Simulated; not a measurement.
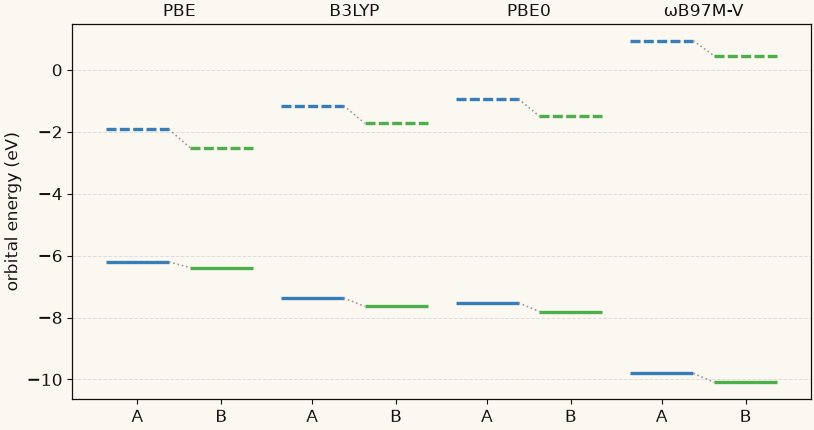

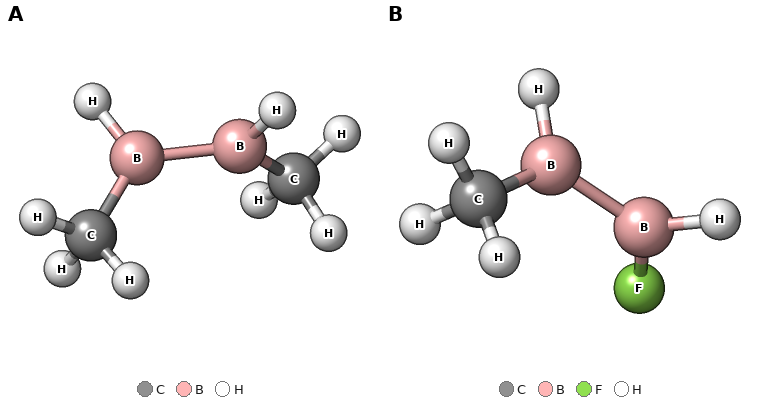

One change: A, C₂H₈B₂ (SMILES CBBC), becomes B, CH₅B₂F (SMILES CBBF). CH₃ on B is replaced by F. HOMO (solid) and LUMO (dashed) computed in def2-TZVPP at PBE0-D4/def2-TZVP geometries, both minima by their frequencies, gas phase. Empty levels above zero depend strongly on the basis.

What does the change do to HOMO and LUMO?

PBE: the HOMO falls by 0.19 eV, the LUMO falls by 0.59 eV, and the separation goes from 4.28 to 3.88 eV. B3LYP: the HOMO falls by 0.28 eV, the LUMO falls by 0.57 eV, and the separation goes from 6.21 to 5.92 eV. PBE0: the HOMO falls by 0.28 eV, the LUMO falls by 0.56 eV, and the separation goes from 6.59 to 6.31 eV. ωB97M-V: the HOMO falls by 0.29 eV, the LUMO falls by 0.50 eV, and the separation goes from 10.75 to 10.54 eV.

Do the functionals agree on the effect?

They agree on the direction for both levels; the HOMO shift lies between −0.29 and −0.19 eV and the LUMO shift between −0.59 and −0.50 eV, while the separations themselves differ by up to 6.7 eV between functionals.

Note: one conformer of each flexible molecule.
